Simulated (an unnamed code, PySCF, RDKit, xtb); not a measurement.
# CHB3: a search for the lowest isomer, part 3 of 3

Given the formula CHB3 and nothing else, which arrangement of the atoms is the most stable in the gas at 298.15 K, and what are its properties?

xtb, the unnamed code and PySCF; isolated molecules.

### Step 11. Putting it together

Energies in kcal/mol from c852a; G adds the thermal terms to the CCSD(T)/def2-TZVPP energy. The columns left of the relaxed level are at the tight-binding geometries.

| label | SMILES | spin | r2SCAN-D4/def2-SVP | B3LYP/6-31G* | HF/def2-TZVPP | MP2/def2-TZVPP | CCSD(T)/def2-TZVPP | G | share at equilibrium | T1 |
| --- | --- | --- | --- | --- | --- | --- | --- | --- | --- | --- |
| c852a | B1=C2BB12 | singlet | 0.0 | 0.0 | 0.0 | 0.0 | 0.0 | 0.0 | 99.7 % | 0.022 |
| c016 | B1B2[C+]=[B-]12 | singlet | 1.5 | 0.3 | -0.7 | 4.7 | 3.2 | 3.4 | 0.3 % | 0.037 |
| c852at | B1=C2BB12 | triplet | 12.3 | 12.6 | -11.4 | 21.2 | 20.8 | 18.8 | < 0.1 % | 0.026 |

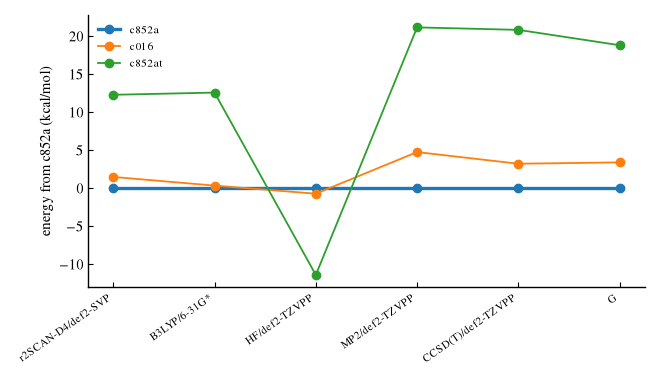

The finalists at each level, measured from c852a.

Lowest found: c852a, `B1=C2BB12`, a singlet of point group Cs. Bond lengths: C1–B2 1.388 Å, C1–B3 1.499 Å, C1–B4 1.580 Å, B2–B4 1.538 Å, B3–B4 1.616 Å, B3–H5 1.181 Å. Angles: C1–B2–B4 65.1°, B2–C1–B3 125.3°, B2–C1–B4 62.0°, B3–C1–B4 63.2°, C1–B3–B4 60.8°, C1–B4–B2 52.8°, C1–B4–B3 55.9°, B2–B4–B3 108.8°, C1–B3–H5 142.4°, B4–B3–H5 156.8°.

```xyz
5

C    -0.4633   -0.6143   -1.1674
B    -1.7790   -0.8822   -1.5184
B     0.3192    0.5894   -1.5975
B    -1.2091    0.4250   -2.0950
H     1.3788    1.1015   -1.4962
```

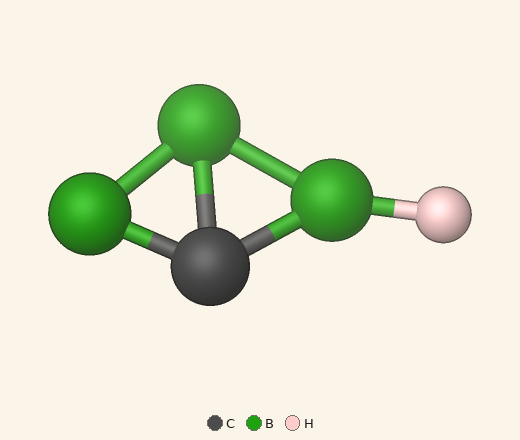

The lowest structure found, seen from a chosen angle (carbon dark grey, boron green, hydrogen pink).

### Step 12. Density, orbitals and dipole (PBE0/def2-TZVPD)

Contents of input.yaml:

```yaml
crystal:
  periodic: [false, false, false]
  atoms:
    - {symbol: C, position_ang: [-0.463335, -0.614320, -1.167422]}
    - {symbol: B, position_ang: [-1.778983, -0.882248, -1.518356]}
    - {symbol: B, position_ang: [0.319195, 0.589392, -1.597508]}
    - {symbol: B, position_ang: [-1.209131, 0.425005, -2.094995]}
    - {symbol: H, position_ang: [1.378795, 1.101530, -1.496170]}
basis:
  gaussian:
    orbitals: def2-TZVPD
output: {forces: true, orbitals: {seedname: orbitals}}
hamiltonian:
  xc: pbe0
```

Launch:

```bash
$ dft run input.yaml --threads 1 --pin off --max-ram 2610MiB --events-out events.jsonl --progress --plain --runs-dir runs
```

The log of the run (excerpt; [...] marks lines left out):

```text
Warning: RAYON_NUM_THREADS=1 ignored (pool sized by the plan → 1); use --threads N
Functional definition: PBE0
  name "PBE0"
[...]
720 factors; their error is unknown
[...]
mean field -3073.07944347 eV, -112.9335865394 hartree, gradient 4.2e-5 eV, S^2 0.000000; 0 other end points of the search recorded, 0 dependent functions left out
[...]
reference -3073.07947257 eV, -112.9335876090 hartree; 11, 11 occupied and 146, 146 virtual orbitals, 720 factors
Total energy: -3073.07947257 eV, -112.9335876090 hartree
Atom 0 at    -0.463335    -0.614320    -1.167422 Å, force    -0.280573     0.134106    -0.191811 eV/Å
Atom 1 at    -1.778983    -0.882248    -1.518356 Å, force     0.350682     0.265387    -0.025108 eV/Å
Atom 2 at     0.319195     0.589392    -1.597508 Å, force    -0.135298    -0.101281     0.008953 eV/Å
Atom 3 at    -1.209131     0.425005    -2.094995 Å, force     0.088078    -0.298772     0.217234 eV/Å
Atom 4 at     1.378795     1.101530    -1.496170 Å, force    -0.022889     0.000560    -0.009268 eV/Å
Dipole moment:    -0.020532    -0.014780     0.001009 e Å
```

Run time: 12 s. Hardware: 1 thread of Intel Xeon at 2.50GHz (Skylake/Cascade Lake), shared host.

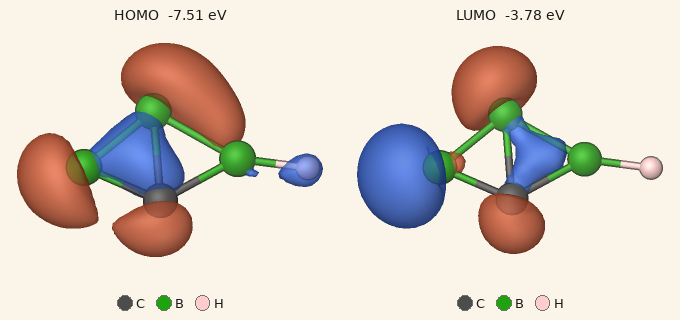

Frontier orbitals of this run, surfaces at ±0.2 Å^-3/2.

### Step 13. Frequencies after a tight-binding relaxation (GFN2-xTB)

Contents of start.xyz:

```xyz
5
c852a
C     -0.463335    -0.614320    -1.167422
B     -1.778983    -0.882248    -1.518356
B      0.319195     0.589392    -1.597508
B     -1.209131     0.425005    -2.094995
H      1.378795     1.101530    -1.496170
```

Launch:

```bash
$ xtb start.xyz --gfn 2 --ohess tight
```

The log of the run (excerpt; [...] marks lines left out):

```text
[...]
         ::                     SUMMARY                     ::
         :::::::::::::::::::::::::::::::::::::::::::::::::::::
         :: total energy              -6.094000401501 Eh    ::
         :: gradient norm              0.000076507122 Eh/a0 ::
         :: HOMO-LUMO gap              0.973206957999 eV    ::
         ::.................................................::
         :: SCC energy                -6.201327731110 Eh    ::
         :: -> isotropic ES            0.040427727527 Eh    ::
         :: -> anisotropic ES          0.002219684618 Eh    ::
         :: -> anisotropic XC         -0.004409660268 Eh    ::
         :: -> dispersion             -0.001946488769 Eh    ::
         :: repulsion energy           0.107327329609 Eh    ::
         :: add. restraining           0.000000000000 Eh    ::
         :: total charge              -0.000000000000 e     ::
         :::::::::::::::::::::::::::::::::::::::::::::::::::::
[...]
          | TOTAL ENERGY               -6.094000401420 Eh   |
          | TOTAL ENTHALPY             -6.067237172774 Eh   |
          | TOTAL FREE ENERGY          -6.096979071836 Eh   |
          | GRADIENT NORM               0.000076290408 Eh/α |
[...]
```

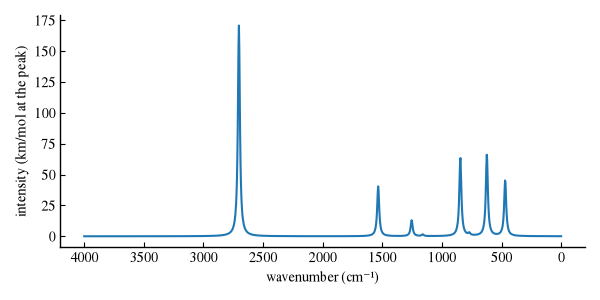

Harmonic infrared spectrum, unscaled, lines broadened by 10 cm⁻¹.

### Step 14. Electronic excitations (TD-PBE0/def2-SVPD)

An in-house driver calls PySCF's response routines at TD-PBE0/def2-SVPD; it has no typed input.

The log of the run:

```text
coarse grid: 4968 points
cycle   1  E = -112.7520204422  dE =  7.587e-01  |g| = 3.704e-01  |ddm| = 3.614e+00
cycle   2  E = -112.6293958769  dE =  1.226e-01  |g| = 7.115e-01  |ddm| = 1.363e+00
cycle   3  E = -112.7873641799  dE = -1.580e-01  |g| = 1.552e-01  |ddm| = 1.045e+00
cycle   4  E = -112.7959917022  dE = -8.628e-03  |g| = 5.179e-02  |ddm| = 3.144e-01
cycle   5  E = -112.7968189867  dE = -8.273e-04  |g| = 2.240e-02  |ddm| = 9.058e-02
cycle   6  E = -112.7969627279  dE = -1.437e-04  |g| = 4.943e-03  |ddm| = 3.294e-02
cycle   7  E = -112.7969713277  dE = -8.600e-06  |g| = 1.444e-03  |ddm| = 9.814e-03
final grid: 50208 points
cycle   8  E = -112.8189999897  dE = -1.689e-05  |g| = 2.174e-03  |ddm| = 6.924e-02
cycle   9  E = -112.8189973213  dE =  2.668e-06  |g| = 3.449e-03  |ddm| = 9.535e-03
cycle  10  E = -112.8190015598  dE = -4.238e-06  |g| = 1.065e-03  |ddm| = 6.218e-03
cycle  11  E = -112.8190019542  dE = -3.945e-07  |g| = 2.933e-04  |ddm| = 1.754e-03
cycle  12  E = -112.8190019778  dE = -2.358e-08  |g| = 8.249e-05  |ddm| = 3.974e-04
cycle  13  E = -112.8190019798  dE = -1.988e-09  |g| = 3.167e-05  |ddm| = 1.876e-04
cycle  14  E = -112.8190019801  dE = -3.136e-10  |g| = 1.015e-05  |ddm| = 6.536e-05
converged SCF energy = -112.8190019801

Static polarisability (au): isotropic 51.825, principal 34.185 48.466 72.824

Singlet excitations
state   eV       nm        f      main configurations
  1   2.6096    475.1   0.01178   H-1->L 0.60, H->L 0.39
  2   3.4808    356.2   0.07571   H->L 0.57, H-1->L 0.38
  3   3.7570    330.0   0.00390   H->L+1 0.95
  4   4.2121    294.4   0.00028   H-2->L 0.92
  5   4.4018    281.7   0.00570   H-1->L+1 0.88
  6   5.1280    241.8   0.01536   H->L+2 0.95
  7   5.6981    217.6   0.00191   H-1->L+2 0.97
  8   6.3504    195.2   0.04217   H-2->L+1 0.63, H-3->L 0.17

Triplet excitations (Tamm-Dancoff, eV): 0.8465 2.0939 3.2344
```

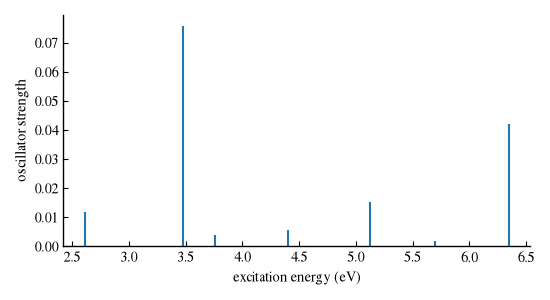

Vertical excitations as sticks.

The roots found:

| excited state | energy (eV) | strength |
| --- | --- | --- |
| 1 | 2.610 | 0.0118 |
| 2 | 3.481 | 0.0757 |
| 3 | 3.757 | 0.0039 |
| 4 | 4.212 | 0.0003 |
| 5 | 4.402 | 0.0057 |
| 6 | 5.128 | 0.0154 |
| 7 | 5.698 | 0.0019 |
| 8 | 6.350 | 0.0422 |

### Step 15. NMR shieldings (GIAO PBE0/pcSseg-1)

An in-house driver calls PySCF's response routines at GIAO PBE0/pcSseg-1; it has no typed input.

The log of the run:

```text
coarse grid: 4968 points
cycle   1  E = -112.8151937332  dE =  7.866e-01  |g| = 3.848e-01  |ddm| = 2.330e+00
cycle   2  E = -112.6925384058  dE =  1.227e-01  |g| = 7.222e-01  |ddm| = 8.910e-01
cycle   3  E = -112.8493524251  dE = -1.568e-01  |g| = 1.697e-01  |ddm| = 7.055e-01
cycle   4  E = -112.8594189180  dE = -1.007e-02  |g| = 5.315e-02  |ddm| = 2.070e-01
cycle   5  E = -112.8602544926  dE = -8.356e-04  |g| = 2.350e-02  |ddm| = 6.460e-02
cycle   6  E = -112.8604079476  dE = -1.535e-04  |g| = 5.307e-03  |ddm| = 2.564e-02
cycle   7  E = -112.8604173602  dE = -9.413e-06  |g| = 1.640e-03  |ddm| = 5.528e-03
final grid: 50208 points
cycle   8  E = -112.8821566106  dE = -2.034e-05  |g| = 2.578e-03  |ddm| = 1.707e-02
cycle   9  E = -112.8821513023  dE =  5.308e-06  |g| = 4.570e-03  |ddm| = 7.389e-03
cycle  10  E = -112.8821588036  dE = -7.501e-06  |g| = 1.241e-03  |ddm| = 5.201e-03
cycle  11  E = -112.8821593118  dE = -5.082e-07  |g| = 2.856e-04  |ddm| = 1.318e-03
cycle  12  E = -112.8821593311  dE = -1.926e-08  |g| = 1.094e-04  |ddm| = 2.784e-04
cycle  13  E = -112.8821593345  dE = -3.431e-09  |g| = 3.578e-05  |ddm| = 1.322e-04
cycle  14  E = -112.8821593349  dE = -3.633e-10  |g| = 1.300e-05  |ddm| = 4.505e-05
converged SCF energy = -112.8821593349

GIAO shielding tensors (ppm)
atom      isotropic    diamagn.    paramagn.     s11        s22        s33       span
  0 C     -124.735     262.682    -387.417   -252.158   -166.498     44.453    296.611
  1 B     -103.517     207.617    -311.134   -334.974    -16.237     40.659    375.633
  2 B       48.823     197.794    -148.971    -41.460     -3.104    191.034    232.493
  3 B      -53.017     208.375    -261.392   -191.261    -51.438     83.647    274.907
  4 H       24.140      28.787      -4.647     17.025     25.741     29.652     12.627
```

Isotropic shieldings, averaged over atoms that the bond graph makes equivalent (absolute, not shifts):

| atoms | shielding (ppm) |
| --- | --- |
| C1 | -124.7 |
| B2 | -103.5 |
| B3 | 48.8 |
| B4 | -53.0 |
| H5 | 24.14 |

### Step 16. The cation at the same geometry (PBE0/def2-TZVPD)

Contents of input.yaml:

```yaml
crystal:
  periodic: [false, false, false]
  atoms:
    - symbol: C
      position_ang: [-0.463335, -0.614320, -1.167422]
    - symbol: B
      position_ang: [-1.778983, -0.882248, -1.518356]
    - symbol: B
      position_ang: [0.319195, 0.589392, -1.597508]
    - symbol: B
      position_ang: [-1.209131, 0.425005, -2.094995]
    - symbol: H
      position_ang: [1.378795, 1.101530, -1.496170]
basis:
  gaussian:
    orbitals: def2-TZVPD
total_charge: 1
magnetization:
  spin_polarized: true
  initial_magnetization: 1
hamiltonian:
  xc: {name: PBE0}
```

Launch:

```bash
$ dft run input.yaml --threads 1 --pin off --max-ram 2610MiB --events-out events.jsonl --progress --plain --runs-dir runs
```

The log of the run (excerpt; [...] marks lines left out):

```text
Warning: RAYON_NUM_THREADS=1 ignored (pool sized by the plan → 1); use --threads N
Functional definition: PBE0
  name "PBE0"
[...]
720 factors; their error is unknown
[...]
mean field -3063.46899560 eV, -112.5804090945 hartree, gradient 3.4e-5 eV, S^2 0.795683; 4 other end points of the search recorded, 0 dependent functions left out
reference -3063.46902687 eV, -112.5804102437 hartree; 11, 10 occupied and 146, 147 virtual orbitals, 720 factors
Total energy: -3063.46902687 eV, -112.5804102437 hartree
```

It took 29 s on 1 thread of Intel Xeon at 2.50GHz (Skylake/Cascade Lake), shared host.

Difference from the parent: 9.61 eV.

### Step 17. The anion at the same geometry (PBE0/def2-TZVPD)

Contents of input.yaml:

```yaml
crystal:
  periodic: [false, false, false]
  atoms:
    - {symbol: C, position_ang: [-0.463335, -0.614320, -1.167422]}
    - {symbol: B, position_ang: [-1.778983, -0.882248, -1.518356]}
    - {symbol: B, position_ang: [0.319195, 0.589392, -1.597508]}
    - {symbol: B, position_ang: [-1.209131, 0.425005, -2.094995]}
    - {symbol: H, position_ang: [1.378795, 1.101530, -1.496170]}
basis:
  gaussian:
    orbitals: def2-TZVPD
magnetization:
  spin_polarized: true
  initial_magnetization: 1
total_charge: -1
scf:
  lower_state_search: off
hamiltonian:
  xc: {name: PBE0}
```

Launch:

```bash
$ dft run input.yaml --threads 1 --pin off --max-ram 2610MiB --events-out events.jsonl --progress --plain --runs-dir runs
```

The log of the run (excerpt; [...] marks lines left out):

```text
Warning: RAYON_NUM_THREADS=1 ignored (pool sized by the plan → 1); use --threads N
Functional definition: PBE0
  name "PBE0"
[...]
720 factors; their error is unknown
[...]
mean field -3074.95349228 eV, -113.0024565628 hartree, gradient 3.5e-6 eV, S^2 0.761829; 0 other end points of the search recorded, 0 dependent functions left out
reference -3074.95352606 eV, -113.0024578043 hartree; 12, 11 occupied and 145, 146 virtual orbitals, 720 factors
Total energy: -3074.95352606 eV, -113.0024578043 hartree
Checks for a lower state left out: stability, starts, cluster_reference, orbital_swaps, neighbouring_geometries, increment
```

It took 12 s on 1 thread of Intel Xeon at 2.50GHz (Skylake/Cascade Lake), shared host.

Parent less the species with the added electron: 1.87 eV.

### Step 18. The triplet at the same geometry (PBE0/def2-TZVPD)

input.yaml: that of step 17 with these lines changed.

```diff
@@ -13,7 +13,4 @@
   spin_polarized: true
-  initial_magnetization: 1
-total_charge: -1
-scf:
-  lower_state_search: off
+  initial_magnetization: 2
 hamiltonian:
-  xc: {name: PBE0}
+  xc: pbe0
```

Launch:

```bash
$ dft run input.yaml --threads 1 --pin off --max-ram 2610MiB --events-out events.jsonl --progress --plain --runs-dir runs
```

The log of the run (excerpt; [...] marks lines left out):

```text
Warning: RAYON_NUM_THREADS=1 ignored (pool sized by the plan → 1); use --threads N
Functional definition: PBE0
  name "PBE0"
[...]
720 factors; their error is unknown
[...]
mean field -3072.29985590 eV, -112.9049372245 hartree, gradient 4.8e-5 eV, S^2 2.016006; 2 other end points of the search recorded, 0 dependent functions left out
reference -3072.29988831 eV, -112.9049384159 hartree; 12, 10 occupied and 145, 147 virtual orbitals, 720 factors
Total energy: -3072.29988831 eV, -112.9049384159 hartree
```

Run time: 19 s. Hardware: 1 thread of Intel Xeon at 2.50GHz (Skylake/Cascade Lake), shared host.

It lies 0.78 eV above the singlet.

### Step 19. Stability of the closed-shell solution (PBE0/def2-SVP)

Contents of calc.py:

```python
from pyscf import gto, dft

mol = gto.Mole()
mol.atom = [
    ('C', (-0.463335, -0.614320, -1.167422)),
    ('B', (-1.778983, -0.882248, -1.518356)),
    ('B', (0.319195, 0.589392, -1.597508)),
    ('B', (-1.209131, 0.425005, -2.094995)),
    ('H', (1.378795, 1.101530, -1.496170)),
]
mol.verbose = 3
mol.basis = 'def2-svp'
mol.max_memory = 1860
mol.build()

mf = dft.RKS(mol)
mf.xc = 'pbe0'
mf = mf.density_fit(auxbasis='def2-universal-jkfit')
mf.max_cycle = 100
mf.grids.level = 3
mf.kernel()
if not mf.converged:
    mf = mf.newton().run(mf.mo_coeff, mf.mo_occ)

e_tot = mf.e_tot
print('Final energy', e_tot)
mo_i, mo_e, stable_i, stable_e = mf.stability(internal=True, external=True, return_status=True)
print('stable: internal', stable_i, 'external', stable_e)
```

Launch:

```bash
$ OMP_NUM_THREADS=1 python calc.py
```

The log of the run:

```text
converged SCF energy = -112.814614018633
Final energy -112.8146140186326
<class 'pyscf.df.df_jk.DFRKS'> wavefunction is stable in the internal stability analysis
<class 'pyscf.df.df_jk.DFRKS'> wavefunction is stable in the real -> complex stability analysis
<class 'pyscf.df.df_jk.DFRKS'> wavefunction has an RHF/RKS -> UHF/UKS instability
stable: internal True external False
```

The stability test flags a direction of broken symmetry, so one determinant of this kind may describe the structure poorly.

### Step 20. Outcome

This closing draws on all 3 parts.

| quantity | value |
| --- | --- |
| lowest structure found | B1=C2BB12, singlet, Cs |
| next finalist | B1B2[C+]=[B-]12, singlet, 3.4 kcal/mol higher in G |
| share at equilibrium, among the finalists | 99.7 % |
| funnel | 23 starts, 16 minima at GFN2-xTB, 14 screening runs, 5 relaxed, 3 ranked |
| harmonic wavenumbers, lowest and highest (B3LYP/6-31G*) | 317 and 2792 cm⁻¹ |
| rotational constants, same geometry | 1.175, 0.4053, 0.3014 cm⁻¹ |
| dipole moment (PBE0/def2-TZVPD) | 0.12 D |
| HOMO energy (PBE0/def2-TZVPD) | -7.51 eV |
| LUMO energy (PBE0/def2-TZVPD) | -3.78 eV |
| HOMO–LUMO gap (PBE0/def2-TZVPD) | 3.72 eV |
| lowest excitation (TD-PBE0/def2-SVPD) | 2.61 eV (f = 0.012) |
| strongest of the states computed, same level | 3.48 eV (f = 0.076) |
| lowest triplet excitation, same level, Tamm-Dancoff | 0.85 eV |
| vertical ionisation energy | 9.61 eV |
| vertical electron affinity | 1.87 eV |
| vertical triplet less singlet | +0.78 eV |

What this shows: The lowest structure found is `B1=C2BB12`. The margin, 3.4 kcal/mol, is modest. r2SCAN-D4/def2-SVP, B3LYP/6-31G* and MP2/def2-TZVPP already put its bonding pattern lowest among the structures in one piece; HF/def2-TZVPP favours the triplet B1=C2BB12. A large T1 diagnostic among the finalists warns that one reference determinant may not suffice. It concerns: the winner; the finalist B1B2[C+]=[B-]12 (singlet). The stability test flags a direction of broken symmetry, so one determinant of this kind may describe the structure poorly. Lowest found is not proven lowest: the search is finite, and each finalist counts with one conformer.
